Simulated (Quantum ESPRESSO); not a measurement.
# 1T-HfO2, 1 layer: a series in biaxial strain, part 2 of 7

Aim: how the results for 1T-HfO2, 1 layer change with biaxial strain.

Quantum ESPRESSO 7.5; plane-wave DFT, PBE, GBRV ultrasoft pseudopotentials.

So far. Step 2 (Variable-cell relaxation of the reference):  The last row is no step: it is a fresh SCF in the final cell with a new plane-wave basis, +0 meV from the row before.

## (3) Relaxing the ions, -4 %

The input, m0.relax.in:

```
&control
  prefix = 'm0.relax'
  outdir = './out'
  pseudo_dir = './pseudo'
  nstep = 40
  forc_conv_thr = 0.0003
  calculation = 'relax'
  tstress = .true.
/
&system
  ibrav = 0
  nat = 3
  ntyp = 2
  ecutwfc = 50
  ecutrho = 250
  occupations = 'smearing'
  smearing = 'fd'
  degauss = 0.002
/
&electrons
  conv_thr = 1e-09
  mixing_beta = 0.4
  electron_maxstep = 120
  mixing_mode = 'plain'
/
&ions
/
ATOMIC_SPECIES
  O   15.9990  o_pbe_v1.2.uspp.F.UPF
  Hf  178.4900  hf_pbe_v1.uspp.F.UPF
CELL_PARAMETERS angstrom
  3.11666098272000 0.00000000000000 0.00000000000000
  -1.55833049184000 2.69910758592000 0.00000000000000
  0.00000000000000 0.00000000000000 17.51859087600000
ATOMIC_POSITIONS crystal
  O   0.666666666700 0.333333333300 0.444849503100
  Hf  0.000000000000 0.000000000000 0.500000000000
  O   0.333333333300 0.666666666700 0.555150496900
K_POINTS automatic
  12 12 1 0 0 0
```

On the command line:

```sh
OMP_NUM_THREADS=1 mpirun -n 4 pw.x -nk 4 -in m0.relax.in > m0.relax.out
```

Output:

```text
[banner, memory and clock lines left out]
Program PWSCF v.7.5 starts
[citation notice left out]

[...]
Message from routine setup:
[...]
bravais-lattice index     =            0
     lattice parameter (alat)  =       5.8896  a.u.
     unit-cell volume          =     994.5017 (a.u.)^3
     number of atoms/cell      =            3
     number of atomic types    =            2
     number of electrons       =        24.00
     number of Kohn-Sham states=           16
     kinetic-energy cutoff     =      50.0000  Ry
     charge density cutoff     =     250.0000  Ry
     scf convergence threshold =      1.0E-09
     mixing beta               =       0.4000
     number of iterations used =            8  plain     mixing
     energy convergence thresh.=      1.0E-04
     force convergence thresh. =      3.0E-04
     Exchange-correlation= SLA  PW   PBE  PBE
                           (   1   4   3   4   0   0   0)
     nstep                     =           40

[...]
PseudoPot. # 1 for O  read from file:
     ./pseudo/o_pbe_v1.2.uspp.F.UPF
     Pseudo is Ultrasoft + core correction, Zval =  6.0
     Generated by new atomic code, or converted to UPF format
     Using radial grid of  737 points,  5 beta functions with:
                l(1) =   0
                l(2) =   0
                l(3) =   1
                l(4) =   1
                l(5) =   2
     Q(r) pseudized with  8 coefficients,  rinner =    0.900   0.900   0.900
                                                       0.900   0.900

     PseudoPot. # 2 for Hf read from file:
     ./pseudo/hf_pbe_v1.uspp.F.UPF
     Pseudo is Ultrasoft + core correction, Zval = 12.0
     Generated by new atomic code, or converted to UPF format
     Using radial grid of  921 points,  8 beta functions with:
                l(1) =   0
                l(2) =   0
                l(3) =   0
                l(4) =   1
                l(5) =   1
                l(6) =   2
                l(7) =   2
                l(8) =   3
     Q(r) pseudized with  6 coefficients,  rinner =    1.200   1.200   1.200
                                                       1.200   1.200   1.200
                                                       1.200

     atomic species   valence    mass     pseudopotential
     O                 6.00    15.99900     O ( 1.00)
     Hf               12.00   178.49000     Hf( 1.00)

     12 Sym. Ops., with inversion, found

[...]
number of k points=    19  Fermi-Dirac smearing, width (Ry)=  0.0020
[...]
Dense  grid:    66425 G-vectors     FFT dimensions: (  30,  30, 180)

     Smooth grid:    47447 G-vectors     FFT dimensions: (  27,  27, 150)

     Check: negative core charge=   -0.000007

     Initial potential from superposition of free atoms

     starting charge      22.0000, renormalised to      24.0000

     negative rho (up, down):  1.187E-01 0.000E+00
     Starting wfcs are   21 randomized atomic wfcs

     per-process dynamical memory:    58.7 Mb

     Self-consistent Calculation

     iteration #  1     ecut=    50.00 Ry     beta= 0.40
     Davidson diagonalization with overlap
     ethr =  1.00E-02,  avg # of iterations =  6.7

     negative rho (up, down):  1.150E-01 0.000E+00

     total energy              =    -223.89587089 Ry
     estimated scf accuracy    <       0.95387583 Ry

     iteration #  2     ecut=    50.00 Ry     beta= 0.40
[...]
negative rho (up, down):  1.145E-01 0.000E+00

[...]
total energy              =    -223.96914275 Ry
     estimated scf accuracy    <       0.15474999 Ry

     iteration #  3     ecut=    50.00 Ry     beta= 0.40
[...]
negative rho (up, down):  1.155E-01 0.000E+00

[...]
total energy              =    -223.97662679 Ry
     estimated scf accuracy    <       0.02101568 Ry

     iteration #  4     ecut=    50.00 Ry     beta= 0.40
[...]
negative rho (up, down):  1.165E-01 0.000E+00

[...]
total energy              =    -223.98051274 Ry
     estimated scf accuracy    <       0.00100378 Ry

     iteration #  5     ecut=    50.00 Ry     beta= 0.40
[...]
negative rho (up, down):  1.170E-01 0.000E+00

[...]
total energy              =    -223.98068111 Ry
     estimated scf accuracy    <       0.00018341 Ry

     iteration #  6     ecut=    50.00 Ry     beta= 0.40
[...]
negative rho (up, down):  1.170E-01 0.000E+00

[...]
total energy              =    -223.98068731 Ry
     estimated scf accuracy    <       0.00014638 Ry

[...]
iteration #  9     ecut=    50.00 Ry     beta= 0.40
[...]
negative rho (up, down):  1.171E-01 0.000E+00

[...]
total energy              =    -223.98072996 Ry
     estimated scf accuracy    <          2.9E-09 Ry

     iteration # 10     ecut=    50.00 Ry     beta= 0.40
[...]
negative rho (up, down):  1.171E-01 0.000E+00

[...]
total energy              =    -223.98072996 Ry
     estimated scf accuracy    <       0.00000004 Ry

     iteration # 11     ecut=    50.00 Ry     beta= 0.40
[...]
negative rho (up, down):  1.171E-01 0.000E+00

[...]
total energy              =    -223.98072997 Ry
     estimated scf accuracy    <          3.2E-09 Ry

     iteration # 12     ecut=    50.00 Ry     beta= 0.40
[...]
negative rho (up, down):  1.171E-01 0.000E+00

[...]
End of self-consistent calculation

          k = 0.0000 0.0000 0.0000 (  6003 PWs)   bands (ev):

   -63.2671 -32.3156 -31.7107 -31.7107 -21.1382 -18.8941  -7.6058  -7.6058
    -7.3779  -4.5789  -3.9860  -3.9860   1.8690   2.4604   3.3590   3.4235

          k = 0.0000 0.0962 0.0000 (  5989 PWs)   bands (ev):

   -63.2628 -32.2969 -31.8041 -31.7262 -20.9901 -18.9906  -7.5753  -7.5082
    -7.2764  -4.4860  -4.2734  -4.0949   1.8361   2.0612   2.6789   3.4862

[...]
the Fermi energy is    -1.0339 ev

!    total energy              =    -223.98072997 Ry
     estimated scf accuracy    <          1.4E-10 Ry
     smearing contrib. (-TS)   =       0.00000000 Ry
     internal energy E=F+TS    =    -223.98072997 Ry

[...]
Forces acting on atoms (cartesian axes, Ry/au):

     atom    1 type  1   force =    -0.00000000   -0.00000000   -0.02804668
     atom    2 type  2   force =     0.00000000    0.00000000    0.00000000
     atom    3 type  1   force =    -0.00000000   -0.00000000    0.02804668

     Total force =     0.039664     Total SCF correction =     0.000049

     Computing stress (Cartesian axis) and pressure

     negative rho (up, down):  1.172E-01 0.000E+00
          total   stress  (Ry/bohr**3)                   (kbar)     P=       49.28
   0.00044952   0.00000000  -0.00000000           66.13        0.00       -0.00
   0.00000000   0.00044952  -0.00000000            0.00       66.13       -0.00
   0.00000000   0.00000000   0.00010592            0.00        0.00       15.58

     Energy error            =      3.8E-03 Ry
     Gradient error          =      2.8E-02 Ry/Bohr

     number of scf cycles    =   2
     number of bfgs steps    =   1

     energy             old  =    -223.9807299677 Ry
     energy             new  =    -223.9845440345 Ry

     CASE: energy            _new < energy            _old

     new trust radius        =       0.0542848589 bohr
     new conv_thr            =       0.0000000004 Ry

ATOMIC_POSITIONS (crystal)
O                0.6666666667        0.3333333333        0.4417190494
Hf               0.0000000000       -0.0000000000        0.5000000000
O                0.3333333333        0.6666666667        0.5582809506

[...]
NEW-OLD atomic charge density approx. for the potential

     Check: negative core charge=   -0.000007

     negative rho (up, down):  1.175E-01 0.000E+00

     per-process dynamical memory:    91.8 Mb

     Self-consistent Calculation

     iteration #  1     ecut=    50.00 Ry     beta= 0.40
     Davidson diagonalization with overlap
     ethr =  1.00E-06,  avg # of iterations =  7.9

     negative rho (up, down):  1.173E-01 0.000E+00

     total energy              =    -223.98621919 Ry
     estimated scf accuracy    <       0.00111125 Ry

[...]
iteration #  7     ecut=    50.00 Ry     beta= 0.40
[...]
negative rho (up, down):  1.173E-01 0.000E+00

[...]
End of self-consistent calculation

[...]
the Fermi energy is    -1.4564 ev

!    total energy              =    -223.98635187 Ry
     estimated scf accuracy    <          3.6E-10 Ry
     smearing contrib. (-TS)   =       0.00000000 Ry
     internal energy E=F+TS    =    -223.98635187 Ry

     The total energy is F=E-TS. E is the sum of the following terms:
     one-electron contribution =    -944.59709701 Ry
     hartree contribution      =     473.72511356 Ry
     xc contribution           =     -90.60455693 Ry
     ewald contribution        =     337.49018851 Ry

     convergence has been achieved in   7 iterations

     negative rho (up, down):  1.173E-01 0.000E+00

     Forces acting on atoms (cartesian axes, Ry/au):

     atom    1 type  1   force =    -0.00000000    0.00000000   -0.00539215
     atom    2 type  2   force =     0.00000000    0.00000000    0.00000000
     atom    3 type  1   force =     0.00000000    0.00000000    0.00539215

     Total force =     0.007626     Total SCF correction =     0.000076

     Computing stress (Cartesian axis) and pressure

     negative rho (up, down):  1.173E-01 0.000E+00
          total   stress  (Ry/bohr**3)                   (kbar)     P=       38.44
   0.00038141   0.00000000   0.00000000           56.11        0.00        0.00
   0.00000000   0.00038141   0.00000000            0.00       56.11        0.00
   0.00000000   0.00000000   0.00002111            0.00        0.00        3.11

     Energy error            =      1.8E-03 Ry
     Gradient error          =      5.4E-03 Ry/Bohr

     number of scf cycles    =   3
     number of bfgs steps    =   2

     energy             old  =    -223.9845440345 Ry
     energy             new  =    -223.9863518729 Ry

     CASE: energy            _new < energy            _old

     new trust radius        =       0.0129206950 bohr
     new conv_thr            =       0.0000000002 Ry

ATOMIC_POSITIONS (crystal)
O                0.6666666667        0.3333333333        0.4413287590
Hf               0.0000000000       -0.0000000000        0.5000000000
O                0.3333333333        0.6666666667        0.5586712410

[...]
NEW-OLD atomic charge density approx. for the potential

     Check: negative core charge=   -0.000007

     negative rho (up, down):  1.173E-01 0.000E+00

     per-process dynamical memory:    91.8 Mb

     Self-consistent Calculation

     iteration #  1     ecut=    50.00 Ry     beta= 0.40
     Davidson diagonalization with overlap
     ethr =  1.00E-06,  avg # of iterations =  3.3

     negative rho (up, down):  1.173E-01 0.000E+00

     total energy              =    -223.98641592 Ry
     estimated scf accuracy    <       0.00005968 Ry

[...]
iteration #  7     ecut=    50.00 Ry     beta= 0.40
[...]
negative rho (up, down):  1.173E-01 0.000E+00

[...]
End of self-consistent calculation

          k = 0.0000 0.0000 0.0000 (  6003 PWs)   bands (ev):

   -63.6307 -32.6087 -32.0400 -32.0400 -21.1019 -19.1141  -7.5180  -7.4026
    -7.4026  -4.6681  -4.1539  -4.1539   1.5436   1.5436   2.3434   3.2833

          k = 0.0000 0.0962 0.0000 (  5989 PWs)   bands (ev):

   -63.6265 -32.5908 -32.1252 -32.0547 -20.9698 -19.1968  -7.4364  -7.3821
    -7.3145  -4.5766  -4.4321  -4.2579   1.4807   1.7292   2.5693   3.3629

[...]
the Fermi energy is    -1.5102 ev

!    total energy              =    -223.98642297 Ry
     estimated scf accuracy    <          8.4E-11 Ry
     smearing contrib. (-TS)   =       0.00000000 Ry
     internal energy E=F+TS    =    -223.98642297 Ry

     The total energy is F=E-TS. E is the sum of the following terms:
     one-electron contribution =    -942.95055679 Ry
     hartree contribution      =     472.87889502 Ry
     xc contribution           =     -90.59341582 Ry
     ewald contribution        =     336.67865462 Ry

     convergence has been achieved in   7 iterations

     negative rho (up, down):  1.173E-01 0.000E+00

     Forces acting on atoms (cartesian axes, Ry/au):

     atom    1 type  1   force =    -0.00000000   -0.00000000   -0.00011953
     atom    2 type  2   force =    -0.00000000    0.00000000    0.00000000
     atom    3 type  1   force =     0.00000000   -0.00000000    0.00011953

     Total force =     0.000169     Total SCF correction =     0.000043
     SCF correction compared to forces is large: reduce conv_thr to get better values

     Computing stress (Cartesian axis) and pressure

     negative rho (up, down):  1.173E-01 0.000E+00
          total   stress  (Ry/bohr**3)                   (kbar)     P=       35.94
   0.00036613   0.00000000   0.00000000           53.86        0.00        0.00
   0.00000000   0.00036613   0.00000000            0.00       53.86        0.00
  -0.00000000  -0.00000000   0.00000063           -0.00       -0.00        0.09

     Energy error            =      7.1E-05 Ry
     Gradient error          =      1.2E-04 Ry/Bohr

     bfgs converged in   4 scf cycles and   3 bfgs steps
     (criteria: energy <  1.0E-04 Ry, force <  3.0E-04 Ry/Bohr)

     End of BFGS Geometry Optimization

     Final energy             =    -223.9864229717 Ry

     File ./out/m0.relax.bfgs deleted, as requested
Begin final coordinates

ATOMIC_POSITIONS (crystal)
O                0.6666666667        0.3333333333        0.4413287590
Hf               0.0000000000       -0.0000000000        0.5000000000
O                0.3333333333        0.6666666667        0.5586712410
End final coordinates

[...]
```

Wall time 81 s (4 MPI ranks of Intel Xeon Platinum 8259CL at 2.50GHz (Skylake/Cascade Lake), shared host); peak memory 0.86 GiB; 5.4 min of CPU time.

Relaxation path:

| step | energy less that of the first step (eV) | largest force (eV/Å) |
| --- | --- | --- |
| 1 | 0.0000 | 1.2688 |
| 2 | -0.0519 | 0.7211 |
| 3 | -0.0765 | 0.1386 |
| 4 | -0.0775 | 0.0031 |

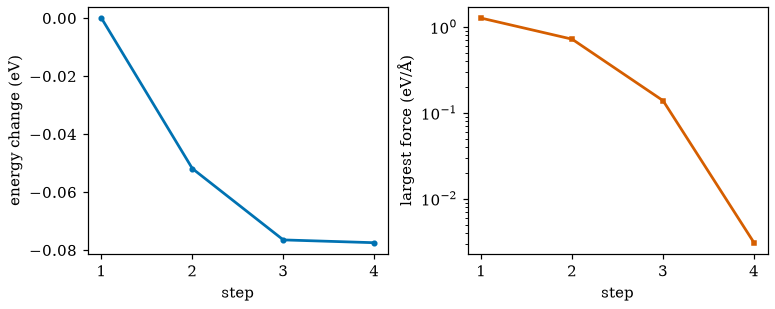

Energy and largest force along the relaxation.

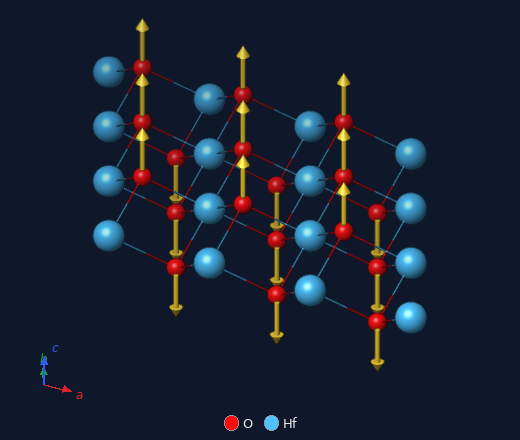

Displacements in the relaxation, exaggerated; the longest in the cell stands for 0.06 Å. 3×3×1 cells are drawn. Some periodic images of atoms are drawn too.

The atoms that moved most (Å):

| atom | dx | dy | dz | length |
| --- | --- | --- | --- | --- |
| O1 | 0.000 | 0.000 | -0.062 | 0.062 |
| O3 | 0.000 | 0.000 | 0.062 | 0.062 |

Final coordinates:

```
CELL_PARAMETERS angstrom
3.11666 0.00000 0.00000
-1.55833 2.69911 0.00000
0.00000 0.00000 17.51859
ATOMIC_POSITIONS crystal
O 0.66667 0.33333 0.44133
Hf 0.00000 0.00000 0.50000
O 0.33333 0.66667 0.55867
```

The relaxation lowers the energy by 26 meV an atom.

Read from the output:

| Quantity | Value |
| --- | --- |
| free energy | -3047.4905 eV |
| Fermi energy | -1.510 eV |

(Continued in part 3 of 7.)

[Logs are printed without paths, hosts, clocks, repeated set-up lines and the standing remarks that a program may print on its own settings, such as how far it seeks lower states.]

[Hosts, paths, dates, database ids (printed as entryN), source tags and the programs' standing remarks are cut or masked in the printed files.]

[Maps of the electrostatic potential energy from the unnamed code leave out the sawtooth potential of an applied field or a dipole correction, so their vacuum need not be flat; planar profiles and work functions include it.]
